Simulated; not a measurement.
## CH8AlFSi: molecular dynamics (part 1 of 4)

- system: CH8AlFSi
- method: RKS PBE/def2-SVP

It belongs to a series of runs on one base structure; here: dynamics from the highest image of the converged band. Figures and captions count atoms from 1; the log counts them from 0 in places.

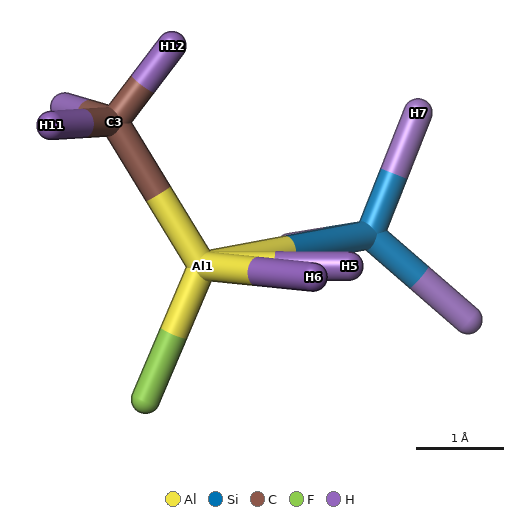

The input geometry (stick view, seen at a tilt; atoms are numbered from 1 in the order of the input). Sticks mark near contacts.

Input file
```yaml
crystal:
  periodic: [false, false, false]
  atoms:
    - { symbol: Al, position_ang: [-0.980394, 0.150833, 0.121148] }
    - { symbol: Si, position_ang: [1.38943, -0.105979, 1.253486] }
    - { symbol: C, position_ang: [-0.797073, -0.352084, -1.752831] }
    - { symbol: F, position_ang: [-2.129083, -0.459528, 1.196745] }
    - { symbol: H, position_ang: [0.081557, 1.257208, 0.835046] }
    - { symbol: H, position_ang: [-0.790236, 1.850738, 0.414448] }
    - { symbol: H, position_ang: [2.534048, 0.230103, 0.333746] }
    - { symbol: H, position_ang: [1.692096, 0.419383, 2.631362] }
    - { symbol: H, position_ang: [1.294538, -1.612719, 1.357835] }
    - { symbol: H, position_ang: [-0.612596, -1.442263, -1.840043] }
    - { symbol: H, position_ang: [-1.726217, -0.117377, -2.311055] }
    - { symbol: H, position_ang: [0.04383, 0.181586, -2.239892] }
basis:
  gaussian: { orbitals: def2-SVP }
hamiltonian:
  xc: pbe
md:
  timestep: 0.5
  n_steps: 200
  ensemble: nve
  temperature: 100.0
  initial_velocities: maxwell_boltzmann
  seed: 3900
```

Run on 2 threads of AMD EPYC (Zen 3), 16 GiB of memory available, shared host.

Launched with:
```bash
dft run input.yaml --threads 2 --pin off --max-ram 3072MiB --backend cpu --events-out ev --progress --plain --runs-dir out
```

Output
```
Engine: dft, x86_64-unknown-linux-gnu
Functional definition: PBE
  parameter kappa = 0.804
  parameter beta = 0.06672455060314922
  exchange = pbe_x(kappa = kappa, mu = beta*pi^2/3)
  correlation = pbe_c(beta = beta)
1159 factors; their error is unknown
mean field evaluation 1: about -18329.8871 eV, gradient 6.4e1 eV
mean field evaluation 2: about -18306.9449 eV, gradient 1.1e2 eV
mean field evaluation 4: about -18339.0406 eV, gradient 1.1e1 eV
mean field evaluation 8: about -18339.2158 eV, gradient 1.9e-1 eV
mean field evaluation 16: about -18339.2159 eV, gradient 3.5e-5 eV
mean field -18339.21585547 eV, -673.9537519216 hartree, gradient 3.5e-5 eV, S^2 0.000000; 0 other end points of the search recorded, 0 dependent functions left out
the calculation of the forces begins
reference -18339.21589976 eV, -673.9537535492 hartree; 25, 25 occupied and 79, 79 virtual orbitals, 1159 factors
md step     0: t =     0.00 fs  T =   100.0 K  F+E_penalty+E_count = -18339.21585547 eV  E_kin = 0.129260 eV  conserved = -18339.08659547 eV  (27 SCF iters)
these checks for a lower state are left out or cut short: starts, cluster_reference, orbital_swaps, neighbouring_geometries, increment
1159 factors; their error is unknown
mean field -18339.21169005 eV, -673.9535988450 hartree, gradient 9.3e-6 eV, S^2 0.000000; 0 other end points of the search recorded, 0 dependent functions left out
the calculation of the forces begins
reference -18339.21173429 eV, -673.9536004710 hartree; 25, 25 occupied and 79, 79 virtual orbitals, 1159 factors
md step     1: t =     0.50 fs  T =    96.8 K  F+E_penalty+E_count = -18339.21169005 eV  E_kin = 0.125182 eV  conserved = -18339.08650800 eV  (31 SCF iters)
[... from here on the SCF iterations and repeated set-up lines of each step are left out, up to the last step ...]
md step     2: t =     1.00 fs  T =    88.5 K  F+E_penalty+E_count = -18339.20065420 eV  E_kin = 0.114334 eV  conserved = -18339.08631974 eV  (32 SCF iters)
md step     3: t =     1.50 fs  T =    77.0 K  F+E_penalty+E_count = -18339.18564679 eV  E_kin = 0.099557 eV  conserved = -18339.08608980 eV  (31 SCF iters)
md step     4: t =     2.00 fs  T =    65.3 K  F+E_penalty+E_count = -18339.17025376 eV  E_kin = 0.084372 eV  conserved = -18339.08588198 eV  (32 SCF iters)
md step     5: t =     2.50 fs  T =    55.7 K  F+E_penalty+E_count = -18339.15773762 eV  E_kin = 0.071989 eV  conserved = -18339.08574867 eV  (32 SCF iters)
md step     6: t =     3.00 fs  T =    49.9 K  F+E_penalty+E_count = -18339.15020255 eV  E_kin = 0.064484 eV  conserved = -18339.08571820 eV  (24 SCF iters)
md step     7: t =     3.50 fs  T =    48.2 K  F+E_penalty+E_count = -18339.14813912 eV  E_kin = 0.062350 eV  conserved = -18339.08578914 eV  (24 SCF iters)
md step     8: t =     4.00 fs  T =    49.9 K  F+E_penalty+E_count = -18339.15043989 eV  E_kin = 0.064506 eV  conserved = -18339.08593365 eV  (31 SCF iters)
md step     9: t =     4.50 fs  T =    53.2 K  F+E_penalty+E_count = -18339.15483470 eV  E_kin = 0.068727 eV  conserved = -18339.08610790 eV  (32 SCF iters)
md step    10: t =     5.00 fs  T =    56.0 K  F+E_penalty+E_count = -18339.15859012 eV  E_kin = 0.072327 eV  conserved = -18339.08626303 eV  (31 SCF iters)
md step    11: t =     5.50 fs  T =    56.4 K  F+E_penalty+E_count = -18339.15929704 eV  E_kin = 0.072943 eV  conserved = -18339.08635368 eV  (32 SCF iters)
md step    12: t =     6.00 fs  T =    53.6 K  F+E_penalty+E_count = -18339.15559654 eV  E_kin = 0.069250 eV  conserved = -18339.08634623 eV  (32 SCF iters)
md step    13: t =     6.50 fs  T =    47.6 K  F+E_penalty+E_count = -18339.14769761 eV  E_kin = 0.061467 eV  conserved = -18339.08623086 eV  (32 SCF iters)
md step    14: t =     7.00 fs  T =    39.8 K  F+E_penalty+E_count = -18339.13749962 eV  E_kin = 0.051465 eV  conserved = -18339.08603447 eV  (31 SCF iters)
md step    15: t =     7.50 fs  T =    32.7 K  F+E_penalty+E_count = -18339.12813474 eV  E_kin = 0.042311 eV  conserved = -18339.08582394 eV  (32 SCF iters)
md step    16: t =     8.00 fs  T =    28.8 K  F+E_penalty+E_count = -18339.12290789 eV  E_kin = 0.037221 eV  conserved = -18339.08568705 eV  (22 SCF iters)
md step    17: t =     8.50 fs  T =    29.6 K  F+E_penalty+E_count = -18339.12395126 eV  E_kin = 0.038262 eV  conserved = -18339.08568931 eV  (22 SCF iters)
md step    18: t =     9.00 fs  T =    35.1 K  F+E_penalty+E_count = -18339.13122251 eV  E_kin = 0.045384 eV  conserved = -18339.08583858 eV  (29 SCF iters)
md step    19: t =     9.50 fs  T =    43.6 K  F+E_penalty+E_count = -18339.14240128 eV  E_kin = 0.056326 eV  conserved = -18339.08607514 eV  (31 SCF iters)
md step    20: t =    10.00 fs  T =    52.2 K  F+E_penalty+E_count = -18339.15378708 eV  E_kin = 0.067480 eV  conserved = -18339.08630665 eV  (32 SCF iters)
md step    21: t =    10.50 fs  T =    58.2 K  F+E_penalty+E_count = -18339.16171949 eV  E_kin = 0.075269 eV  conserved = -18339.08645095 eV  (31 SCF iters)
md step    22: t =    11.00 fs  T =    59.9 K  F+E_penalty+E_count = -18339.16385538 eV  E_kin = 0.077387 eV  conserved = -18339.08646861 eV  (30 SCF iters)
md step    23: t =    11.50 fs  T =    56.8 K  F+E_penalty+E_count = -18339.15982601 eV  E_kin = 0.073462 eV  conserved = -18339.08636448 eV  (30 SCF iters)
md step    24: t =    12.00 fs  T =    50.3 K  F+E_penalty+E_count = -18339.15118563 eV  E_kin = 0.065007 eV  conserved = -18339.08617844 eV  (31 SCF iters)
md step    25: t =    12.50 fs  T =    42.4 K  F+E_penalty+E_count = -18339.14080136 eV  E_kin = 0.054833 eV  conserved = -18339.08596878 eV  (31 SCF iters)
md step    26: t =    13.00 fs  T =    35.7 K  F+E_penalty+E_count = -18339.13193923 eV  E_kin = 0.046144 eV  conserved = -18339.08579524 eV  (31 SCF iters)
md step    27: t =    13.50 fs  T =    32.2 K  F+E_penalty+E_count = -18339.12731418 eV  E_kin = 0.041609 eV  conserved = -18339.08570490 eV  (23 SCF iters)
md step    28: t =    14.00 fs  T =    33.0 K  F+E_penalty+E_count = -18339.12834821 eV  E_kin = 0.042630 eV  conserved = -18339.08571856 eV  (23 SCF iters)
md step    29: t =    14.50 fs  T =    37.9 K  F+E_penalty+E_count = -18339.13483183 eV  E_kin = 0.049005 eV  conserved = -18339.08582728 eV  (23 SCF iters)
md step    30: t =    15.00 fs  T =    45.7 K  F+E_penalty+E_count = -18339.14505362 eV  E_kin = 0.059055 eV  conserved = -18339.08599900 eV  (31 SCF iters)
md step    31: t =    15.50 fs  T =    54.3 K  F+E_penalty+E_count = -18339.15631524 eV  E_kin = 0.070128 eV  conserved = -18339.08618710 eV  (30 SCF iters)
md step    32: t =    16.00 fs  T =    61.4 K  F+E_penalty+E_count = -18339.16567059 eV  E_kin = 0.079328 eV  conserved = -18339.08634284 eV  (31 SCF iters)
md step    33: t =    16.50 fs  T =    65.2 K  F+E_penalty+E_count = -18339.17070870 eV  E_kin = 0.084286 eV  conserved = -18339.08642305 eV  (31 SCF iters)
md step    34: t =    17.00 fs  T =    64.9 K  F+E_penalty+E_count = -18339.17024244 eV  E_kin = 0.083844 eV  conserved = -18339.08639795 eV  (31 SCF iters)
md step    35: t =    17.50 fs  T =    60.7 K  F+E_penalty+E_count = -18339.16476388 eV  E_kin = 0.078501 eV  conserved = -18339.08626279 eV  (30 SCF iters)
md step    36: t =    18.00 fs  T =    54.5 K  F+E_penalty+E_count = -18339.15648434 eV  E_kin = 0.070434 eV  conserved = -18339.08605035 eV  (31 SCF iters)
md step    37: t =    18.50 fs  T =    48.7 K  F+E_penalty+E_count = -18339.14878344 eV  E_kin = 0.062951 eV  conserved = -18339.08583260 eV  (31 SCF iters)
md step    38: t =    19.00 fs  T =    45.9 K  F+E_penalty+E_count = -18339.14507145 eV  E_kin = 0.059373 eV  conserved = -18339.08569892 eV  (28 SCF iters)
md step    39: t =    19.50 fs  T =    47.7 K  F+E_penalty+E_count = -18339.14742020 eV  E_kin = 0.061707 eV  conserved = -18339.08571282 eV  (30 SCF iters)
md step    40: t =    20.00 fs  T =    53.9 K  F+E_penalty+E_count = -18339.15560708 eV  E_kin = 0.069733 eV  conserved = -18339.08587403 eV  (31 SCF iters)
md step    41: t =    20.50 fs  T =    62.7 K  F+E_penalty+E_count = -18339.16712499 eV  E_kin = 0.081009 eV  conserved = -18339.08611600 eV  (31 SCF iters)
md step    42: t =    21.00 fs  T =    71.1 K  F+E_penalty+E_count = -18339.17819865 eV  E_kin = 0.091858 eV  conserved = -18339.08634053 eV  (31 SCF iters)
md step    43: t =    21.50 fs  T =    76.5 K  F+E_penalty+E_count = -18339.18529299 eV  E_kin = 0.098828 eV  conserved = -18339.08646473 eV  (31 SCF iters)
md step    44: t =    22.00 fs  T =    77.3 K  F+E_penalty+E_count = -18339.18640650 eV  E_kin = 0.099955 eV  conserved = -18339.08645156 eV  (30 SCF iters)
md step    45: t =    22.50 fs  T =    73.8 K  F+E_penalty+E_count = -18339.18167079 eV  E_kin = 0.095355 eV  conserved = -18339.08631545 eV  (31 SCF iters)
md step    46: t =    23.00 fs  T =    67.3 K  F+E_penalty+E_count = -18339.17315550 eV  E_kin = 0.087047 eV  conserved = -18339.08610885 eV  (31 SCF iters)
md step    47: t =    23.50 fs  T =    60.5 K  F+E_penalty+E_count = -18339.16406677 eV  E_kin = 0.078166 eV  conserved = -18339.08590061 eV  (30 SCF iters)
md step    48: t =    24.00 fs  T =    55.6 K  F+E_penalty+E_count = -18339.15766559 eV  E_kin = 0.071911 eV  conserved = -18339.08575415 eV  (30 SCF iters)
md step    49: t =    24.50 fs  T =    54.6 K  F+E_penalty+E_count = -18339.15626379 eV  E_kin = 0.070555 eV  conserved = -18339.08570900 eV  (30 SCF iters)
md step    50: t =    25.00 fs  T =    57.9 K  F+E_penalty+E_count = -18339.16060023 eV  E_kin = 0.074831 eV  conserved = -18339.08576967 eV  (30 SCF iters)
md step    51: t =    25.50 fs  T =    64.9 K  F+E_penalty+E_count = -18339.16975560 eV  E_kin = 0.083846 eV  conserved = -18339.08590940 eV  (30 SCF iters)
md step    52: t =    26.00 fs  T =    73.9 K  F+E_penalty+E_count = -18339.18155798 eV  E_kin = 0.095474 eV  conserved = -18339.08608415 eV  (29 SCF iters)
md step    53: t =    26.50 fs  T =    82.8 K  F+E_penalty+E_count = -18339.19328043 eV  E_kin = 0.107035 eV  conserved = -18339.08624559 eV  (30 SCF iters)
md step    54: t =    27.00 fs  T =    89.8 K  F+E_penalty+E_count = -18339.20241388 eV  E_kin = 0.116063 eV  conserved = -18339.08635104 eV  (30 SCF iters)
md step    55: t =    27.50 fs  T =    93.6 K  F+E_penalty+E_count = -18339.20735812 eV  E_kin = 0.120990 eV  conserved = -18339.08636804 eV  (29 SCF iters)
md step    56: t =    28.00 fs  T =    94.1 K  F+E_penalty+E_count = -18339.20793614 eV  E_kin = 0.121655 eV  conserved = -18339.08628080 eV  (29 SCF iters)
md step    57: t =    28.50 fs  T =    92.5 K  F+E_penalty+E_count = -18339.20561940 eV  E_kin = 0.119518 eV  conserved = -18339.08610142 eV  (28 SCF iters)
md step    58: t =    29.00 fs  T =    90.8 K  F+E_penalty+E_count = -18339.20330138 eV  E_kin = 0.117423 eV  conserved = -18339.08587857 eV  (30 SCF iters)
md step    59: t =    29.50 fs  T =    91.9 K  F+E_penalty+E_count = -18339.20450723 eV  E_kin = 0.118816 eV  conserved = -18339.08569092 eV  (30 SCF iters)
md step    60: t =    30.00 fs  T =    97.9 K  F+E_penalty+E_count = -18339.21216803 eV  E_kin = 0.126551 eV  conserved = -18339.08561669 eV  (30 SCF iters)
md step    61: t =    30.50 fs  T =   109.7 K  F+E_penalty+E_count = -18339.22743060 eV  E_kin = 0.141739 eV  conserved = -18339.08569182 eV  (30 SCF iters)
md step    62: t =    31.00 fs  T =   126.3 K  F+E_penalty+E_count = -18339.24912229 eV  E_kin = 0.163236 eV  conserved = -18339.08588612 eV  (29 SCF iters)
md step    63: t =    31.50 fs  T =   145.5 K  F+E_penalty+E_count = -18339.27421720 eV  E_kin = 0.188100 eV  conserved = -18339.08611675 eV  (29 SCF iters)
md step    64: t =    32.00 fs  T =   164.6 K  F+E_penalty+E_count = -18339.29909797 eV  E_kin = 0.212806 eV  conserved = -18339.08629208 eV  (29 SCF iters)
md step    65: t =    32.50 fs  T =   181.5 K  F+E_penalty+E_count = -18339.32098211 eV  E_kin = 0.234632 eV  conserved = -18339.08634990 eV  (28 SCF iters)
md step    66: t =    33.00 fs  T =   195.4 K  F+E_penalty+E_count = -18339.33889936 eV  E_kin = 0.252621 eV  conserved = -18339.08627826 eV  (29 SCF iters)
md step    67: t =    33.50 fs  T =   207.2 K  F+E_penalty+E_count = -18339.35390415 eV  E_kin = 0.267793 eV  conserved = -18339.08611092 eV  (29 SCF iters)
md step    68: t =    34.00 fs  T =   218.7 K  F+E_penalty+E_count = -18339.36856457 eV  E_kin = 0.282652 eV  conserved = -18339.08591210 eV  (29 SCF iters)
md step    69: t =    34.50 fs  T =   232.3 K  F+E_penalty+E_count = -18339.38597717 eV  E_kin = 0.300225 eV  conserved = -18339.08575169 eV  (29 SCF iters)
md step    70: t =    35.00 fs  T =   249.9 K  F+E_penalty+E_count = -18339.40866920 eV  E_kin = 0.322985 eV  conserved = -18339.08568457 eV  (28 SCF iters)
md step    71: t =    35.50 fs  T =   272.3 K  F+E_penalty+E_count = -18339.43774207 eV  E_kin = 0.352011 eV  conserved = -18339.08573157 eV  (28 SCF iters)
md step    72: t =    36.00 fs  T =   299.1 K  F+E_penalty+E_count = -18339.47253212 eV  E_kin = 0.386656 eV  conserved = -18339.08587593 eV  (29 SCF iters)
md step    73: t =    36.50 fs  T =   328.6 K  F+E_penalty+E_count = -18339.51085867 eV  E_kin = 0.424786 eV  conserved = -18339.08607265 eV  (28 SCF iters)
md step    74: t =    37.00 fs  T =   358.5 K  F+E_penalty+E_count = -18339.54971765 eV  E_kin = 0.463451 eV  conserved = -18339.08626638 eV  (28 SCF iters)
md step    75: t =    37.50 fs  T =   386.6 K  F+E_penalty+E_count = -18339.58614856 eV  E_kin = 0.499740 eV  conserved = -18339.08640832 eV  (28 SCF iters)
md step    76: t =    38.00 fs  T =   411.2 K  F+E_penalty+E_count = -18339.61800827 eV  E_kin = 0.531543 eV  conserved = -18339.08646565 eV  (29 SCF iters)
md step    77: t =    38.50 fs  T =   431.7 K  F+E_penalty+E_count = -18339.64448100 eV  E_kin = 0.558052 eV  conserved = -18339.08642886 eV  (26 SCF iters)
md step    78: t =    39.00 fs  T =   448.6 K  F+E_penalty+E_count = -18339.66623284 eV  E_kin = 0.579922 eV  conserved = -18339.08631051 eV  (30 SCF iters)
md step    79: t =    39.50 fs  T =   463.4 K  F+E_penalty+E_count = -18339.68519773 eV  E_kin = 0.599052 eV  conserved = -18339.08614546 eV  (29 SCF iters)
md step    80: t =    40.00 fs  T =   478.1 K  F+E_penalty+E_count = -18339.70401128 eV  E_kin = 0.618025 eV  conserved = -18339.08598595 eV  (29 SCF iters)
md step    81: t =    40.50 fs  T =   494.6 K  F+E_penalty+E_count = -18339.72518233 eV  E_kin = 0.639293 eV  conserved = -18339.08588946 eV  (29 SCF iters)
md step    82: t =    41.00 fs  T =   513.9 K  F+E_penalty+E_count = -18339.75020557 eV  E_kin = 0.664308 eV  conserved = -18339.08589748 eV  (29 SCF iters)
md step    83: t =    41.50 fs  T =   536.1 K  F+E_penalty+E_count = -18339.77893892 eV  E_kin = 0.692925 eV  conserved = -18339.08601388 eV  (29 SCF iters)
md step    84: t =    42.00 fs  T =   559.6 K  F+E_penalty+E_count = -18339.80955898 eV  E_kin = 0.723360 eV  conserved = -18339.08619902 eV  (29 SCF iters)
md step    85: t =    42.50 fs  T =   582.4 K  F+E_penalty+E_count = -18339.83917660 eV  E_kin = 0.752791 eV  conserved = -18339.08638600 eV  (29 SCF iters)
md step    86: t =    43.00 fs  T =   602.2 K  F+E_penalty+E_count = -18339.86486130 eV  E_kin = 0.778350 eV  conserved = -18339.08651142 eV  (29 SCF iters)
md step    87: t =    43.50 fs  T =   617.4 K  F+E_penalty+E_count = -18339.88462288 eV  E_kin = 0.798084 eV  conserved = -18339.08653928 eV  (28 SCF iters)
md step    88: t =    44.00 fs  T =   627.8 K  F+E_penalty+E_count = -18339.89797642 eV  E_kin = 0.811506 eV  conserved = -18339.08647050 eV  (29 SCF iters)
md step    89: t =    44.50 fs  T =   634.1 K  F+E_penalty+E_count = -18339.90594715 eV  E_kin = 0.819612 eV  conserved = -18339.08633512 eV  (29 SCF iters)
md step    90: t =    45.00 fs  T =   637.8 K  F+E_penalty+E_count = -18339.91061025 eV  E_kin = 0.824431 eV  conserved = -18339.08617896 eV  (29 SCF iters)
md step    91: t =    45.50 fs  T =   640.8 K  F+E_penalty+E_count = -18339.91438426 eV  E_kin = 0.828338 eV  conserved = -18339.08604640 eV  (28 SCF iters)
md step    92: t =    46.00 fs  T =   644.7 K  F+E_penalty+E_count = -18339.91933342 eV  E_kin = 0.833365 eV  conserved = -18339.08596888 eV  (28 SCF iters)
md step    93: t =    46.50 fs  T =   650.4 K  F+E_penalty+E_count = -18339.92666094 eV  E_kin = 0.840699 eV  conserved = -18339.08596153 eV  (29 SCF iters)
md step    94: t =    47.00 fs  T =   657.9 K  F+E_penalty+E_count = -18339.93645124 eV  E_kin = 0.850425 eV  conserved = -18339.08602589 eV  (28 SCF iters)
md step    95: t =    47.50 fs  T =   666.5 K  F+E_penalty+E_count = -18339.94763651 eV  E_kin = 0.861486 eV  conserved = -18339.08615010 eV  (29 SCF iters)
md step    96: t =    48.00 fs  T =   674.5 K  F+E_penalty+E_count = -18339.95819439 eV  E_kin = 0.871890 eV  conserved = -18339.08630453 eV  (26 SCF iters)
md step    97: t =    48.50 fs  T =   680.2 K  F+E_penalty+E_count = -18339.96563691 eV  E_kin = 0.879194 eV  conserved = -18339.08644268 eV  (29 SCF iters)
md step    98: t =    49.00 fs  T =   681.8 K  F+E_penalty+E_count = -18339.96776466 eV  E_kin = 0.881251 eV  conserved = -18339.08651328 eV  (28 SCF iters)
md step    99: t =    49.50 fs  T =   678.5 K  F+E_penalty+E_count = -18339.96347151 eV  E_kin = 0.876989 eV  conserved = -18339.08648263 eV  (28 SCF iters)
md step   100: t =    50.00 fs  T =   670.7 K  F+E_penalty+E_count = -18339.95326867 eV  E_kin = 0.866919 eV  conserved = -18339.08634935 eV  (28 SCF iters)
md step   101: t =    50.50 fs  T =   660.0 K  F+E_penalty+E_count = -18339.93929185 eV  E_kin = 0.853144 eV  conserved = -18339.08614772 eV  (29 SCF iters)
md step   102: t =    51.00 fs  T =   648.9 K  F+E_penalty+E_count = -18339.92474264 eV  E_kin = 0.838803 eV  conserved = -18339.08593947 eV  (29 SCF iters)
md step   103: t =    51.50 fs  T =   639.9 K  F+E_penalty+E_count = -18339.91289827 eV  E_kin = 0.827102 eV  conserved = -18339.08579675 eV  (29 SCF iters)
md step   104: t =    52.00 fs  T =   634.5 K  F+E_penalty+E_count = -18339.90597820 eV  E_kin = 0.820202 eV  conserved = -18339.08577607 eV  (29 SCF iters)
md step   105: t =    52.50 fs  T =   633.1 K  F+E_penalty+E_count = -18339.90428529 eV  E_kin = 0.818397 eV  conserved = -18339.08588873 eV  (29 SCF iters)
md step   106: t =    53.00 fs  T =   634.3 K  F+E_penalty+E_count = -18339.90604826 eV  E_kin = 0.819959 eV  conserved = -18339.08608918 eV  (28 SCF iters)
md step   107: t =    53.50 fs  T =   635.8 K  F+E_penalty+E_count = -18339.90814047 eV  E_kin = 0.821849 eV  conserved = -18339.08629120 eV  (28 SCF iters)
```

Cost: the PBE/def2-SVP dynamics run behind this (12 atoms in its input) took 4.2 min of wall time on 2 threads of AMD EPYC 7R43 (Zen 3). The machine was shared with other jobs. The program was a development build.
